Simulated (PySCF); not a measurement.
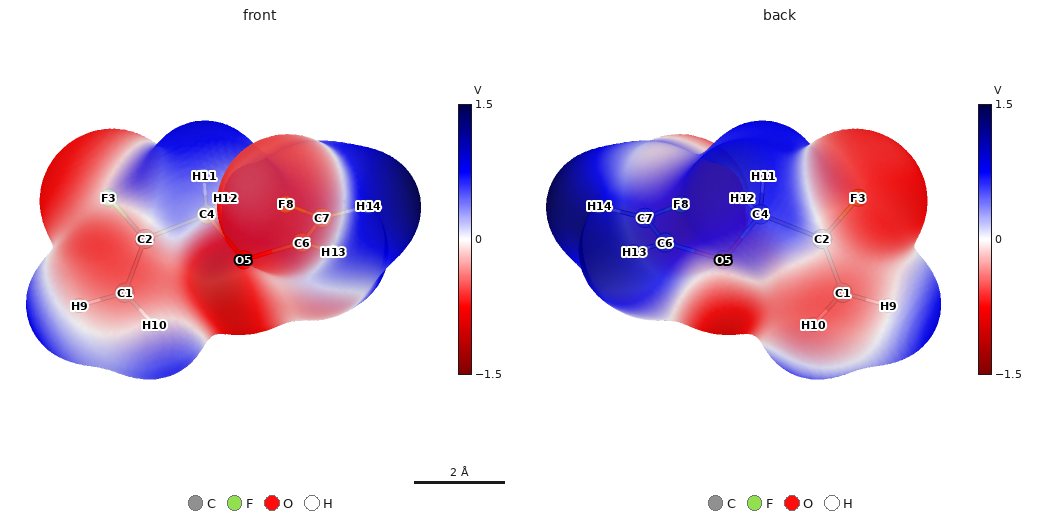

The picture shows: C$_{5}$H$_{6}$F$_{2}$O (SMILES C=C(F)CO/C=C\F). The molecular electrostatic potential painted on the density surface at 0.002 e/bohr³, seen from the front and from behind; red is negative and blue positive.

Geometry: GFN2-xTB.

Level of theory: PBE0/pcSseg-1, SCF density, gas phase, non-relativistic in PySCF 2.14.0.

Input

```
{"job": {"kind": "nmr", "xc": "PBE0", "basis": "pcSseg-1", "pop": false}, "charge": 0, "multiplicity": 1}
C     -2.447254     0.082987     0.599183
C     -1.692179     0.734407    -0.259432
F     -2.187461     1.774849    -0.972169
C     -0.253905     0.482922    -0.597041
O      0.200227    -0.653916     0.110037
C      1.499369    -1.001203    -0.154895
C      2.548118    -0.538523     0.507497
F      2.446908     0.377649     1.478488
H     -3.473758     0.355620     0.761377
H     -2.033570    -0.736651     1.153337
H      0.338065     1.373238    -0.330904
H     -0.162336     0.329685    -1.685204
H      1.651271    -1.731097    -0.943972
H      3.566506    -0.849968     0.333699
```

Command:

```sh
OMP_NUM_THREADS=1 python ens_run.py task.json out
```

Describe the electrostatic potential map.

The most negative region (about −1.0 V) lies over O5, the most positive (about +1.5 V) over H14. O5 is a likely acceptor of a hydrogen bond.

Time and hardware: the PBE0/pcSseg-1 NMR shielding run behind this (14 atoms in its input) needed 22 s of wall time on one thread of Arm Neoverse V1, with a peak memory of 0.76 GiB. The host was shared with other jobs, which can slow a run.
